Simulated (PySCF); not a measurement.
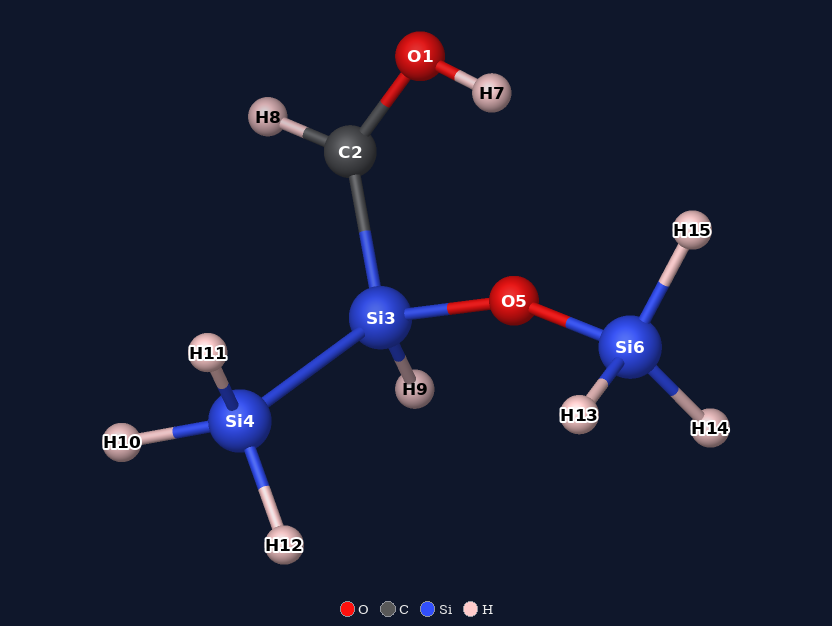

The species is neutral and a spin doublet. The computed structure is the end point of a GFN2-xTB optimisation. No frequency run is at hand to confirm it as a minimum. Level of theory: UKS B3LYP, pcH-1 on C H O Si, non-relativistic (PySCF 2.14.0). Fermi-contact and spin-dipolar terms alone, no spin-orbit part.

Question: Which nucleus has the largest dipolar (anisotropic) hyperfine coupling?

Answer: 13C at C2: principal values −67.0, −65.6, 132.6 MHz.

List the isotropic and dipolar parts for the nuclei with the largest dipolar parts, one of each equivalent set.

```tsv
atom	isotope	a_iso (MHz)	dipolar part (MHz)
C2	13C	81.9	−67.0, −65.6, 132.6
O1	17O	−23.5	−78.2, 38.1, 40.0
H8	1H	−50.3	−31.4, −1.0, 32.4
H7	1H	−14.4	−14.8, −10.2, 25.0
Si4	29Si	−60.1	−8.8, 3.9, 4.9
H9	1H	46.9	−3.4, −2.0, 5.4
Si3	29Si	40.3	−1.9, −0.9, 2.9
H11	1H	−2.2	−1.5, −0.9, 2.4
```

The geometry is semi-empirical. Around Si such bond lengths and angles can be off by a tenth of an ångström or more and by several degrees, and values that hang on the shape move with them.

Cost: the PySCF run behind this (15 atoms in its input) took 81 s on one thread of Arm Neoverse V1, with a peak memory of 1 GiB. The host was shared, so the time is rough.
